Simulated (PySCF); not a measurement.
# C4H9NSi2: what the fields show

Input file:

```
{"job": {"kind": "uv", "xc": "PBE0", "basis": "def2-SVPD", "nstates": 8, "ntriplets": 3}, "charge": 0, "multiplicity": 1}
N     -3.503958     1.431271    -1.218926
C     -2.565734     0.840902    -0.917665
C     -1.408305     0.151775    -0.518814
C     -1.483171    -0.622408     0.819615
Si    -0.336170     0.861708     0.897306
C      1.537531     0.634539     0.797284
Si     2.171288    -0.934768    -0.084507
H     -0.926090    -0.365025    -1.340592
H     -2.450225    -0.585056     1.303292
H     -1.101156    -1.633100     0.776259
H     -0.848905     2.063013     1.539666
H      1.927338     0.644683     1.814856
H      1.965890     1.508760     0.306717
H      1.656548    -2.117403     0.608505
H      1.722402    -0.928803    -1.477894
H      3.635116    -0.941144    -0.049028
```

Command:

```sh
OMP_NUM_THREADS=1 python probes_run.py task.json out
```

Geometry: GFN2-xTB.

Method: PBE0/def2-SVPD, SCF density, gas phase (PySCF).

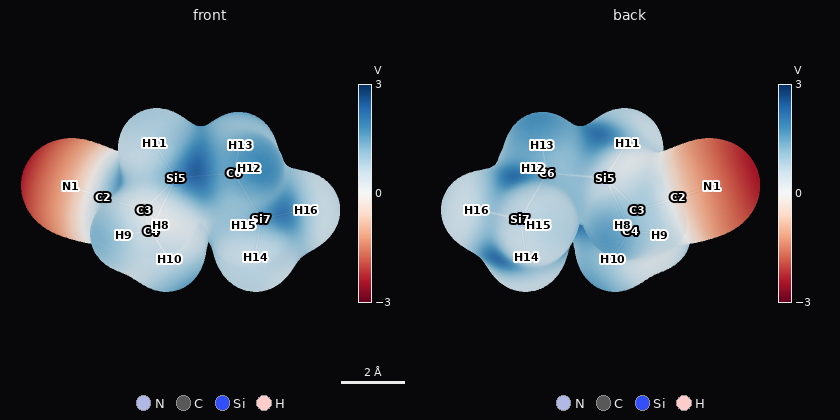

Figure 1. The electrostatic potential painted on the density surface at 0.004 e/bohr³, seen from the front and from behind; the colour scale runs from red (negative) to blue (positive).

### Where is the surface potential most negative and most positive?

The most negative region (about −2.4 V) lies over N1, the most positive (about +2.3 V) over Si5 and Si7. N1 is a likely acceptor of a hydrogen bond.

### How polar is the molecule by this calculation?

Its dipole moment is 5.65 D.

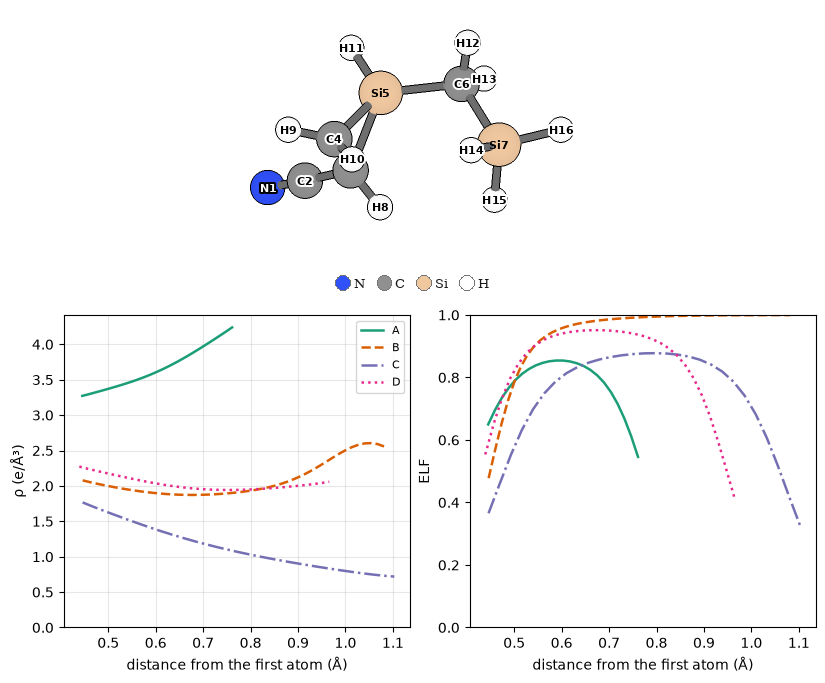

Figure 2. Total electron density and electron localisation function along straight lines between neighbouring atoms. The curves leave out the atomic cores. The structure is drawn too.

### Which curve belongs to which contact (C–C, C–H, C–N and C–Si)? The first atom named is at distance zero.

Curve A: C–N (1.15 Å): the density is about 3.5 e/Å³ at the midpoint; the ELF peaks at about 0.85 between the atoms: a multiple bond. Curve B: C–H (1.08 Å): ρ at the midpoint is about 1.9 e/Å³; the ELF climbs to about 1 towards the hydrogen, as it does in any bond to H: an ordinary covalent bond to hydrogen. Curve C: C–Si (1.88 Å): the density is about 0.86 e/Å³ at the midpoint; the ELF peaks at about 0.90 between the atoms (a shared electron pair). Curve D: C–C (1.40 Å): the density is about 2 e/Å³ at the midpoint; the ELF peaks at about 0.95 between the atoms; a covalent bond.

Time and hardware: the TDDFT PBE0/def2-SVPD run behind this (16 atoms in its input) took 83 s (wall time) on one thread of Arm Neoverse N1, with a peak memory of 0.88 GiB. The host was shared with other jobs.
